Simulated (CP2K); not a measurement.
Consider aniline at its PBE geometry (Å).

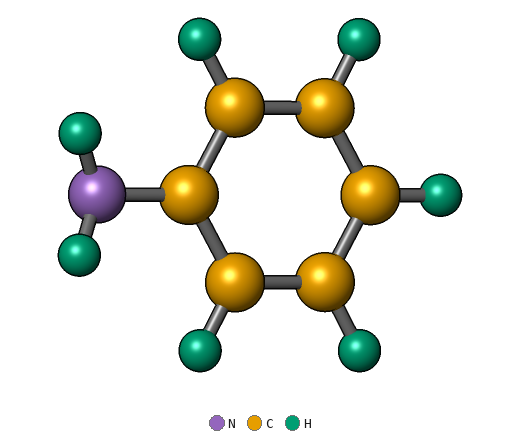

The molecule (nitrogen purple, carbon orange, hydrogen teal).

```xyz
14

N     2.2829   -0.3289    0.2924
C     0.9089   -0.1334    0.1153
C     0.2952    1.0544    0.5544
C    -1.0824    1.2278    0.4268
C    -1.8800    0.2259   -0.1369
C    -1.2737   -0.9580   -0.5701
C     0.1038   -1.1411   -0.4467
H     2.7078   -1.0140   -0.3250
H     2.8357    0.5205    0.3575
H     0.9074    1.8418    0.9978
H    -1.5355    2.1584    0.7705
H    -2.9555    0.3663   -0.2363
H    -1.8790   -1.7498   -1.0124
H     0.5645   -2.0699   -0.7874
```

Method: CP2K XAS_TDP, all-electron GAPW, PBEh(45%), aug-cc-pVDZ, TDA, GW2X-corrected core level, no relativity.

**Question.** Where do the C K-edge lines lie, and how strong are they?

Leading lines: C2 288.37 eV, C3 287.23 eV, C4 287.18 eV and C5 287.38 eV. The leading line of an atom is its first one with 35 % of the strongest within 2.5 eV of its lowest line over the strength cut. Core ionisation energies at this level: C3 291.47, C4 291.73, C2 292.82 and C5 291.36 eV.

The first six lines of each atom with a strength over 0.0015:

| atom | energy (eV) | states | strength, one atom | above the computed threshold |
| --- | --- | --- | --- | --- |
| C2 (bonded to 2 C and N) | 288.37 | 1 | 0.0605 |  |
|  | 291.86 | 2 | 0.0030 |  |
|  | 292.51 | 1 | 0.0039 |  |
|  | 293.31 | 2 | 0.0035 | yes |
|  | 293.92 | 1 | 0.0020 | yes |
|  | 294.32 | 1 | 0.0081 | yes |
| C3 (bonded to 2 C and H), 2 alike | 287.23 | 1 | 0.0449 |  |
|  | 289.58 | 1 | 0.0106 |  |
|  | 290.35 | 1 | 0.0021 |  |
|  | 290.63 | 1 | 0.0017 |  |
|  | 291.13 | 1 | 0.0019 |  |
|  | 291.44 | 1 | 0.0020 |  |
| C4 (bonded to 2 C and H), 2 alike | 287.18 | 1 | 0.0524 |  |
|  | 289.92 | 1 | 0.0102 |  |
|  | 291.71 | 1 | 0.0035 |  |
|  | 291.75 | 1 | 0.0029 | yes |
|  | 292.75 | 1 | 0.0066 | yes |
|  | 293.58 | 1 | 0.0019 | yes |
| C5 (bonded to 2 C and H) | 287.38 | 1 | 0.0491 |  |
|  | 289.61 | 1 | 0.0091 |  |
|  | 291.39 | 1 | 0.0026 | yes |
|  | 291.41 | 1 | 0.0020 | yes |
|  | 292.26 | 1 | 0.0043 | yes |
|  | 292.44 | 1 | 0.0053 | yes |

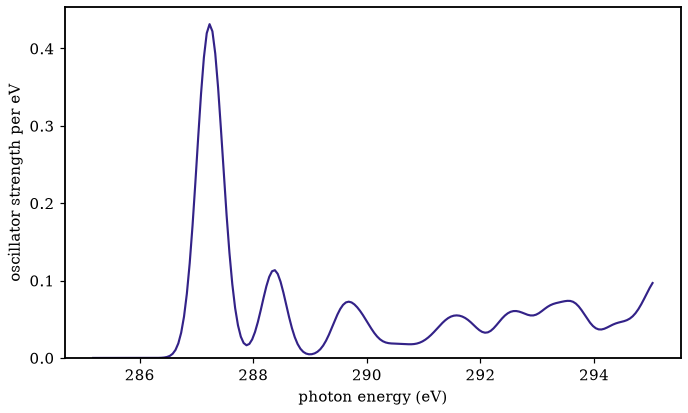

All atoms added, broadened by 0.5 eV.

Lines are vertical, at one geometry, with no vibrational structure. GW2X ionisation energies and lines can be off by 1 to 2 eV either way, and a good line position may hide errors that cancel. These values hold no scalar relativity, about 0.1 eV for C 1s. Rydberg lines, and the discretised continuum above threshold, depend on the basis and the box.

Measured cost: 35 s on 4 threads of Arm Neoverse V1, shared host (CP2K, core-level spectrum, PBEh(45%), all-electron, C6H7N, 14 atoms, basis aug-cc-pVDZ).

[Banner, clock and machine lines of the logs are left out without a mark of their own.]

[Logs are printed without paths, hosts, clocks, repeated set-up lines and the standing remarks that a program may print on its own settings, such as how far it seeks lower states.]

[Hosts, paths, dates, database ids (printed as entryN), source tags and the programs' standing remarks are cut or masked in the printed files.]
